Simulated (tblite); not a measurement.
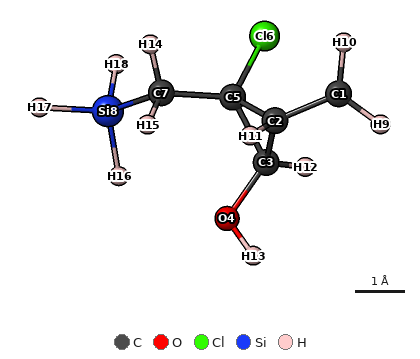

*The input geometry (ball-and-stick view, seen at a tilt; atoms are numbered from 1 in the order of the input).*

Geometry relaxation of C5H10ClOSi

System: C5H10ClOSi, multiplicity 2.
Method: GFN2-xTB geometry optimisation, gas phase (tblite 0.8.0).

It belongs to a series of runs on one base structure; here: H added to sp2 C.

## Input file
```
{"job": {"kind": "relax", "xc": "GFN2-xTB", "basis": "xTB"}, "charge": 0, "multiplicity": 2}
C      2.291000     1.384800     0.899800
C      1.389400     0.291600     0.536600
C      0.931400     0.175400    -0.876000
O      0.900400    -1.151400    -1.419500
C     -0.077500     0.507000     0.222900
Cl    -0.691500     2.192500     0.244200
C     -1.069000    -0.526900     0.692300
Si    -2.535400    -0.854300    -0.401400
H      3.192400     1.568500     0.334600
H      2.054200     2.016000     1.759600
H      1.647200    -0.643700     1.046200
H      1.168000     0.974900    -1.570200
H      1.697100    -1.334500    -1.925200
H     -1.429700    -0.230300     1.683600
H     -0.562700    -1.480200     0.852800
H     -2.140300    -1.279900    -1.759200
H     -3.367200    -1.942200     0.186200
H     -3.406700     0.338900    -0.518900
```

The first line tells a small driver script what to run in tblite; the rest is the geometry in Å.

Command:
```bash
OMP_NUM_THREADS=1 python <driver script> task.json out
```

## What the program printed
```
step      E/eV     max force
  0    -708.34514    1.685
  1    -708.44936    0.707
  2    -708.48716    0.548
  3    -708.50858    0.325
  4    -708.52331    0.319
  5    -708.52952    0.176
  6    -708.53270    0.130
  7    -708.53522    0.106
  8    -708.53766    0.115
  9    -708.53956    0.095
 10    -708.54098    0.083
 11    -708.54226    0.088
 12    -708.54372    0.114
 13    -708.54545    0.095
 14    -708.54721    0.089
 15    -708.54858    0.073
 16    -708.54952    0.066
 17    -708.55026    0.068
 18    -708.55113    0.072
 19    -708.55240    0.085
 20    -708.55421    0.117
 21    -708.55644    0.135
 22    -708.55871    0.102
 23    -708.56068    0.108
 24    -708.56238    0.103
 25    -708.56416    0.111
 26    -708.56639    0.139
 27    -708.56939    0.183
 28    -708.57334    0.176
 29    -708.57813    0.191
 30    -708.58355    0.219
 31    -708.58949    0.217
 32    -708.58486    0.778
 33    -708.60137    0.268
 34    -708.60867    0.228
 35    -708.63059    0.589
 36    -708.64990    0.257
 37    -708.66767    0.545
 38    -708.69307    0.660
 39    -708.71983    0.495
 40    -708.73335    0.776
 41    -708.75221    0.408
 42    -708.76626    0.490
 43    -708.78388    0.462
 44    -708.80828    0.469
 45    -708.81668    0.222
 46    -708.82514    0.219
 47    -708.83132    0.228
 48    -708.83664    0.207
 49    -708.84265    0.193
 50    -708.84875    0.153
 51    -708.85324    0.111
 52    -708.85595    0.096
 53    -708.85735    0.140
 54    -708.85927    0.116
 55    -708.86168    0.112
 56    -708.86436    0.105
 57    -708.86552    0.105
 58    -708.86686    0.128
 59    -708.86842    0.121
 60    -708.87003    0.082
 61    -708.87112    0.073
 62    -708.87186    0.074
 63    -708.87253    0.070
 64    -708.87320    0.059
 65    -708.87379    0.062
 66    -708.87420    0.045
 67    -708.87446    0.047
 68    -708.87468    0.048
 69    -708.87491    0.041
 70    -708.87513    0.030
 71    -708.87531    0.027
 72    -708.87544    0.024
 73    -708.87556    0.024
 74    -708.87568    0.025
 75    -708.87580    0.030
 76    -708.87592    0.030
 77    -708.87602    0.020
 78    -708.87607    0.018
 79    -708.87612    0.015
 80    -708.87617    0.018
 81    -708.87622    0.018
 82    -708.87626    0.013
 83    -708.87629    0.011
 84    -708.87631    0.012
 85    -708.87632    0.011
 86    -708.87634    0.011
 87    -708.87635    0.008
```

## Trajectory as extended XYZ (Å, eV, eV/Å), 6 of the 88 frames kept, from step=0 to step=87
```
18
Properties=species:S:1:pos:R:3:forces:R:3 step=0 energy=-708.34514
C     2.2910    1.3848    0.8998   -0.1320   0.3780   0.5020
C     1.3894    0.2916    0.5366    0.7540   0.7870   0.5710
C     0.9314    0.1754   -0.8760   -0.5160  -1.2790  -0.3320
O     0.9004   -1.1514   -1.4195   -0.5050   1.0520   0.2240
C    -0.0775    0.5070    0.2229    0.3440  -0.4400  -0.2600
Cl   -0.6915    2.1925    0.2442    0.2420  -0.7530  -0.0410
C    -1.0690   -0.5269    0.6923    0.4620   0.2660   0.7600
Si   -2.5354   -0.8543   -0.4014   -1.2980  -0.1890  -1.0580
H     3.1924    1.5685    0.3346   -0.2420   0.0070   0.1360
H     2.0542    2.0160    1.7596    0.2090  -0.3090  -0.5220
H     1.6472   -0.6437    1.0462   -0.3360   0.0190  -0.1600
H     1.1680    0.9749   -1.5702    0.0570  -0.1470  -0.0510
H     1.6971   -1.3345   -1.9252    0.0970   0.2150   0.0600
H    -1.4297   -0.2303    1.6836    0.0490   0.0980  -0.0200
H    -0.5627   -1.4802    0.8528    0.2420   0.1030  -0.1310
H    -2.1403   -1.2799   -1.7592    0.0240   0.1030   0.2890
H    -3.3672   -1.9422    0.1862    0.3070   0.2810  -0.0380
H    -3.4067    0.3389   -0.5189    0.2420  -0.1930   0.0700
18
Properties=species:S:1:pos:R:3:forces:R:3 step=17 energy=-708.55026
C     2.2917    1.3997    0.9147   -0.0520   0.0060  -0.0290
C     1.4251    0.2934    0.5429    0.0120  -0.0200  -0.0200
C     0.9079    0.1332   -0.8746    0.0120   0.0000   0.0170
O     0.8136   -1.1150   -1.4739   -0.0010  -0.0160   0.0250
C    -0.0545    0.4514    0.2333    0.0040   0.0210   0.0170
Cl   -0.6970    2.0888    0.2020    0.0000   0.0270   0.0430
C    -1.0554   -0.5510    0.7209   -0.0050  -0.0170  -0.0140
Si   -2.5424   -0.8235   -0.4452   -0.0470  -0.0130  -0.0140
H     3.1557    1.6428    0.3243   -0.0620   0.0280   0.0050
H     2.0359    2.0254    1.7484    0.0360  -0.0010  -0.0080
H     1.6254   -0.6502    1.0551    0.0030  -0.0080  -0.0190
H     1.1396    0.9528   -1.5547    0.0040  -0.0520  -0.0140
H     1.6630   -1.3494   -1.8654    0.0070   0.0070   0.0230
H    -1.4110   -0.2419    1.7058    0.0140   0.0150   0.0110
H    -0.5478   -1.5066    0.8501    0.0480  -0.0170  -0.0070
H    -2.0843   -1.2372   -1.7678    0.0080   0.0230   0.0270
H    -3.3147   -1.8938    0.1975   -0.0190   0.0150  -0.0430
H    -3.3596    0.3872   -0.5250    0.0360   0.0040   0.0000
18
Properties=species:S:1:pos:R:3:forces:R:3 step=35 energy=-708.63059
C     2.2663    1.4634    0.8139    0.0420   0.2900   0.0690
C     1.4889    0.2846    0.5285   -0.0410   0.0660  -0.0150
C     0.8907    0.0603   -0.8356   -0.0440  -0.0860  -0.1180
O     0.7907   -1.2261   -1.3509   -0.1260  -0.1370   0.0070
C    -0.0418    0.3921    0.2899   -0.0360   0.0440  -0.1870
Cl   -0.6626    2.0333    0.3351   -0.1080  -0.0040  -0.0710
C    -1.0259   -0.6334    0.7536   -0.0100   0.0120  -0.0230
Si   -2.4889   -0.7288   -0.4839   -0.1570  -0.0590  -0.0310
H     2.6260    2.1251    0.0262   -0.3230  -0.3390   0.3580
H     2.2278    1.8484    1.8247    0.2850  -0.0870  -0.2210
H     1.7017   -0.6016    1.1247    0.0950   0.0360  -0.0660
H     1.0376    0.8152   -1.6086    0.1480   0.0920   0.1810
H     1.6572   -1.5348   -1.6327    0.1150   0.0200  -0.0170
H    -1.3566   -0.4006    1.7646   -0.0680   0.0260   0.0320
H    -0.5355   -1.6050    0.7801    0.0650   0.0010   0.0230
H    -1.9496   -1.1076   -1.7901   -0.0410   0.0970   0.0560
H    -3.4698   -1.7479   -0.0731    0.1830   0.0600   0.0940
H    -3.1650    0.5697   -0.4780    0.0220  -0.0320  -0.0710
18
Properties=species:S:1:pos:R:3:forces:R:3 step=52 energy=-708.85595
C     2.2519    1.4554    0.8431   -0.0200   0.0460  -0.0170
C     1.4397    0.3125    0.6048   -0.0680   0.0330   0.0230
C     0.9240    0.0471   -0.8184   -0.0170   0.0190   0.0000
O     0.8972   -1.2502   -1.3046    0.0210   0.0180  -0.0400
C    -0.0703    0.4148    0.2199   -0.0220   0.0150  -0.0090
Cl   -0.7499    2.0316    0.1432    0.0540   0.0210  -0.0630
C    -1.0611   -0.5946    0.7031   -0.0230  -0.0190  -0.0140
Si   -2.5544   -0.7513   -0.4840   -0.0370   0.0270  -0.0620
H     2.1661    2.3156    0.2058   -0.0150  -0.0050   0.0570
H     2.9065    1.5143    1.6864    0.0230  -0.0630   0.0680
H     1.6380   -0.5676    1.2066    0.0490   0.0210  -0.0260
H     1.1994    0.8085   -1.5451   -0.0450  -0.0160  -0.0280
H     1.7740   -1.4658   -1.6430   -0.0150  -0.0720  -0.0060
H    -1.4108   -0.3255    1.7011    0.0520   0.0050   0.0210
H    -0.5680   -1.5636    0.7669    0.0400  -0.0020   0.0420
H    -2.0891   -1.0737   -1.8288    0.0380  -0.0590   0.0120
H    -3.4085   -1.8079    0.0646    0.0260  -0.0080  -0.0130
H    -3.2934    0.5066   -0.5333   -0.0390   0.0370   0.0550
18
Properties=species:S:1:pos:R:3:forces:R:3 step=70 energy=-708.87513
C     2.2377    1.4537    0.8868   -0.0010   0.0210  -0.0190
C     1.4215    0.3281    0.5885    0.0230  -0.0020  -0.0110
C     0.9261    0.0499   -0.8484   -0.0280   0.0030  -0.0080
O     0.8969   -1.2542   -1.3136    0.0010  -0.0120  -0.0120
C    -0.0715    0.4323    0.1816   -0.0040   0.0020   0.0250
Cl   -0.7357    2.0516    0.0399    0.0070  -0.0030   0.0090
C    -1.0593   -0.5657    0.6967   -0.0130  -0.0070  -0.0060
Si   -2.5623   -0.7566   -0.4729   -0.0020   0.0060  -0.0060
H     2.1099    2.3799    0.3609   -0.0120  -0.0150   0.0100
H     2.9607    1.4080    1.6756   -0.0080  -0.0090   0.0170
H     1.6277   -0.5698    1.1605   -0.0010  -0.0030   0.0110
H     1.1945    0.8001   -1.5877    0.0090   0.0080  -0.0150
H     1.7735   -1.4999   -1.6311    0.0140  -0.0100   0.0000
H    -1.3850   -0.2758    1.6975    0.0070   0.0140  -0.0110
H    -0.5561   -1.5290    0.7792    0.0050   0.0030   0.0150
H    -2.0734   -1.0964   -1.8062   -0.0170   0.0090   0.0070
H    -3.3866   -1.8395    0.0730    0.0230   0.0190  -0.0040
H    -3.3274    0.4897   -0.4919   -0.0020  -0.0230  -0.0020
18
Properties=species:S:1:pos:R:3:forces:R:3 step=87 energy=-708.87635
C     2.2390    1.4483    0.8876    0.0010   0.0020  -0.0040
C     1.4279    0.3223    0.5775    0.0050   0.0000   0.0010
C     0.9267    0.0505   -0.8580    0.0000   0.0010   0.0030
O     0.8966   -1.2531   -1.3263   -0.0010   0.0030  -0.0020
C    -0.0670    0.4321    0.1767   -0.0070   0.0000  -0.0040
Cl   -0.7248    2.0543    0.0426   -0.0020   0.0030   0.0000
C    -1.0587   -0.5585    0.6965   -0.0040  -0.0010   0.0010
Si   -2.5611   -0.7577   -0.4724   -0.0010   0.0000  -0.0010
H     2.1027    2.3799    0.3745    0.0010   0.0000  -0.0020
H     2.9436    1.4032    1.6931    0.0010  -0.0020   0.0030
H     1.6339   -0.5785    1.1453   -0.0010  -0.0020   0.0040
H     1.1945    0.8020   -1.5972    0.0010  -0.0020  -0.0010
H     1.7782   -1.5069   -1.6237    0.0020  -0.0010   0.0000
H    -1.3881   -0.2518    1.6910    0.0000   0.0020   0.0010
H    -0.5586   -1.5216    0.7977    0.0020   0.0010  -0.0010
H    -2.0835   -1.0883   -1.8112    0.0010   0.0020   0.0020
H    -3.3682   -1.8481    0.0814    0.0020  -0.0010  -0.0040
H    -3.3418    0.4781   -0.4867    0.0010  -0.0030   0.0040
```

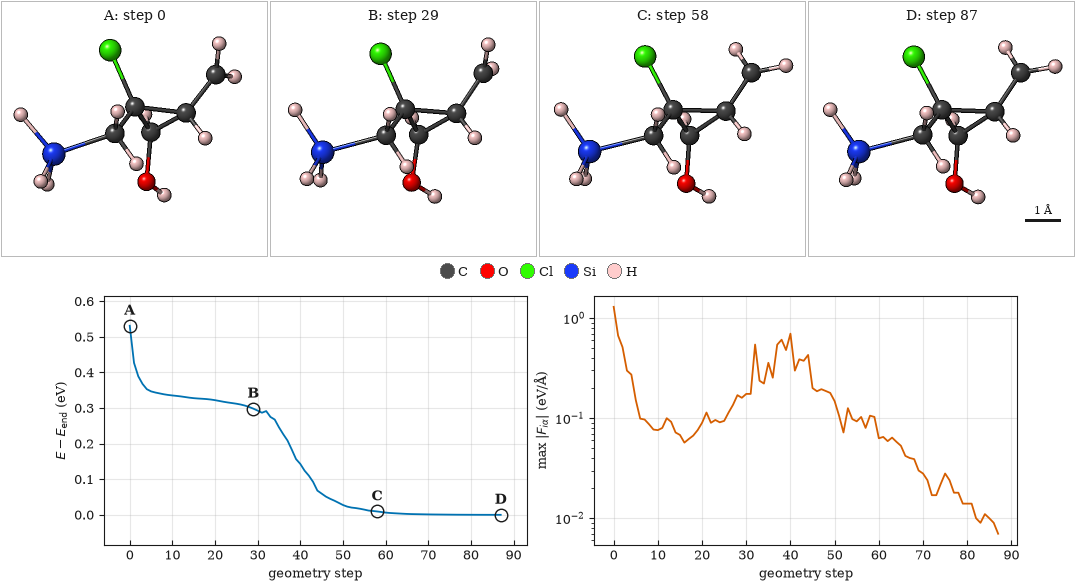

*Frames of the relaxation (ball-and-stick view, seen at a tilt) above the curves, on which the letters mark them (steps are counted from 0).*

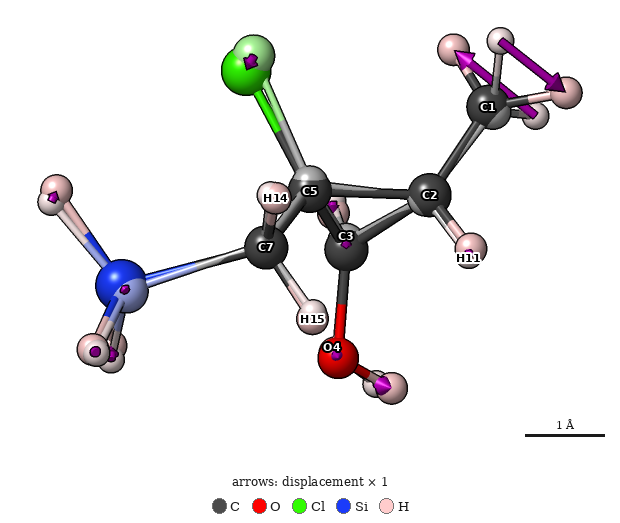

*Start (faint) and end (solid) with the displacements as pink arrows, at true length (ball-and-stick view, seen at a tilt). The two geometries are laid on each other by the best rigid fit.*

Over 87 geometry steps the energy falls by 0.531 eV. The largest force component goes from 1.3 to 0.007 eV/Å. The atom that moves furthest after the best rigid fit is H9 (1.36 Å). Largest moves by element: H 1.36 Å, Cl 0.23 Å, C 0.11 Å, Si 0.11 Å, O 0.11 Å. Among the contacts that change: C7–Si8 1.858 → 1.914 Å, C2–C3 1.490 → 1.545 Å, C3–O4 1.434 → 1.385 Å, C3–C5 1.528 → 1.484 Å. Among the angles that change: C5–C7–Si8 117.2° → 112.2°, C5–C2–H11 116.4° → 112.1°, C3–C2–C5 61.1° → 57.3°. (Atoms are counted from 1 in the order of the input.)

## Results in brief

- outcome: converged
- total energy: −708.8764 eV
- hardware: 1 CPU thread, shared host
- wall time: 0.61 s
- peak memory: 0.18 GiB

Hardware: one thread of Arm Neoverse V2. The machine was shared with other jobs.
